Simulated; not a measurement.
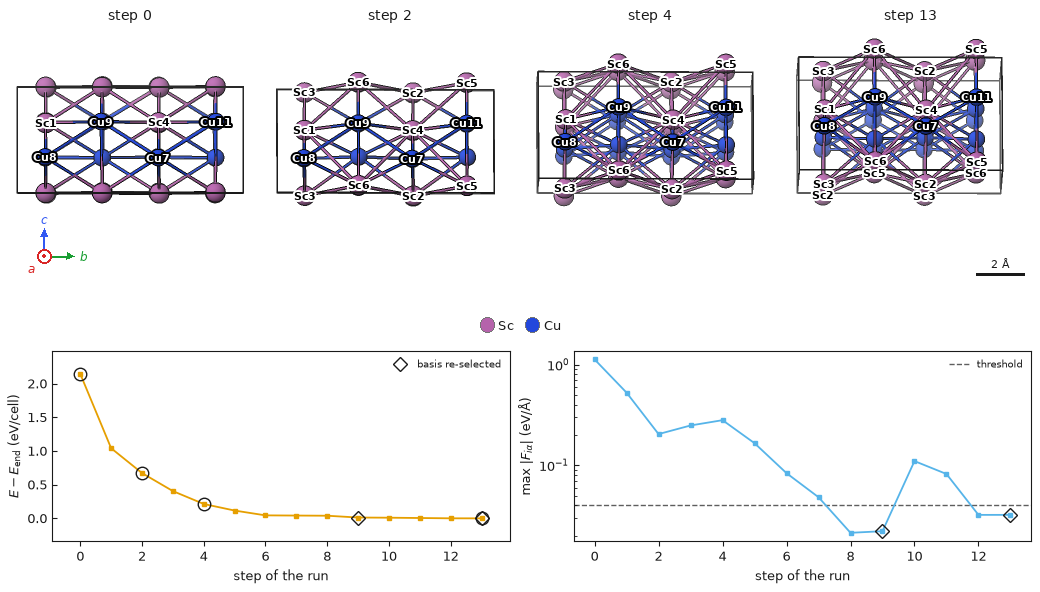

Frames of a relaxation of solid ScCu (a generated structure, set up in P1) (coarse preliminary run), marked on the history of the run. Style: ball-and-stick. Shown: the larger cell on standard axes (2 times the calculation's cell), along the a axis.

Case: elements placed on the hcp lattice with unlike neighbours.

Computed with an electronic-structure code, DFT PBE, scalar-relativistic, plane waves, PAW. (plane-wave cutoff 420 eV; k-point mesh 3 × 2 × 2; occupations gaussian; smearing width 0.1 eV; mesh shifted by (0, 0.5, 0.5); no spin polarisation; cell and atoms relaxed; force threshold 0.04 eV/Å; at most 50 steps)

What happens along the run?

Answer. A Sc atom moves most relative to the cell: 0.60 Å along [1 0 2]. Largest moves by element: Sc 0.60 Å, Cu 0.29 Å. The volume changes by −1.2 %, with a 10.317 → 10.281 Å (−0.3 %), b 9.530 → 8.568 Å (−10.1 %), c 5.158 → 5.205 Å (+0.9 %), α 90.0° → 90.7°, β 120.0° → 108.7°, γ 90.0° → 89.0°. Some distances before and after: Cu–Sc 2.980 → 4.085 Å, Cu–Sc 2.959 → 4.064 Å, Cu–Sc 3.037 → 4.086 Å, Cu–Sc 3.016 → 4.063 Å. Bonds break, among them: Cu–Sc (2.96 → 4.06 Å), Cu–Sc (2.97 → 3.88 Å), Cu–Sc (2.98 → 3.88 Å), Cu–Sc (2.98 → 4.09 Å). The space group stays P1 (No. 1). After 11 accepted moves (13 points after the start) the energy has fallen by 2.145 eV per cell of the calculation. Largest force component: 1.1 eV/Å at the start, 0.032 eV/Å at the end. The pressure goes from −4.39 to −0.05 GPa. The SCF was repeated twice at an unchanged geometry on a basis and grid sized afresh for the cell, which shifted the energy by 26.7 meV per cell of the calculation at most. From step 0 to 2: a Sc atom moves most (0.36 Å), volume −8.4 %, energy −1.472 eV per cell of the calculation. From step 2 to 4: Sc atoms move most (0.14 Å), volume +4.7 %, energy −0.459 eV per cell of the calculation. From step 4 to 13: Cu atoms move most (0.25 Å), volume +3.1 %, energy −0.213 eV per cell of the calculation.

Limits of the set-up: the k-point mesh is coarse for a cell with partly filled bands.

The PBE cell relaxation behind this (12 atoms in its input) took 1.7 min of wall time on 4 threads of Intel Xeon Platinum 8259CL (Skylake/Cascade Lake), with a peak memory of 0.87 GiB. Launch command: `dft run input.yaml --threads 4 --pin off --max-ram 9216MiB --backend cpu --events-out ev --progress --plain --runs-dir out`. The host was shared, and the program was a development build.
